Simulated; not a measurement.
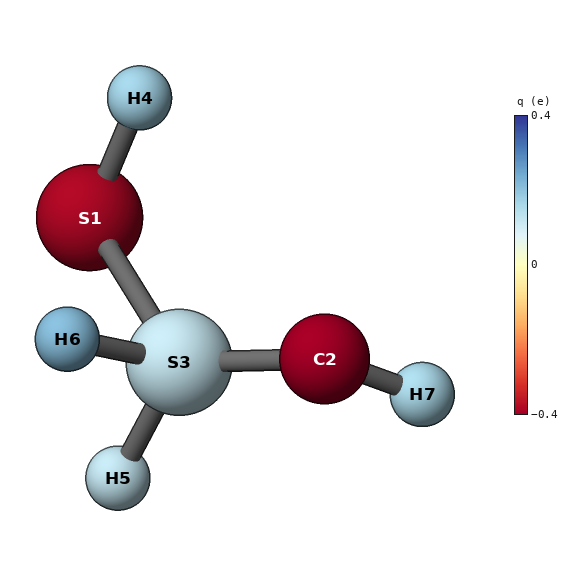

Atoms are coloured by their Mulliken charges. Computed geometry: PBE0-D4/def2-TZVP optimisation. No frequency run is at hand to confirm it as a minimum. Level of theory: RKS PBE0-D4/def2-TZVP.

### Which atom carries the highest charge (most positive or least negative)?

H6 (0.21 e).

### And the lowest?

C2 (−0.40 e).

Give the Mulliken charges atom by atom.

```json
{"atom": "S1", "value (e)": "−0.38"}
{"atom": "C2", "value (e)": "−0.40"}
{"atom": "S3", "value (e)": "0.12"}
{"atom": "H4", "value (e)": "0.17"}
{"atom": "H5", "value (e)": "0.12"}
{"atom": "H6", "value (e)": "0.21"}
{"atom": "H7", "value (e)": "0.16"}
```

Mulliken values depend strongly on the basis set and can even reverse the polarity of a bond.

A run of the PBE0-D4/def2-TZVP calculation behind this (7 atoms in its input) took 15 s of wall time on 2 threads of Intel Xeon 6975P-C. The host was shared, so the time is rough. The program was a development build.
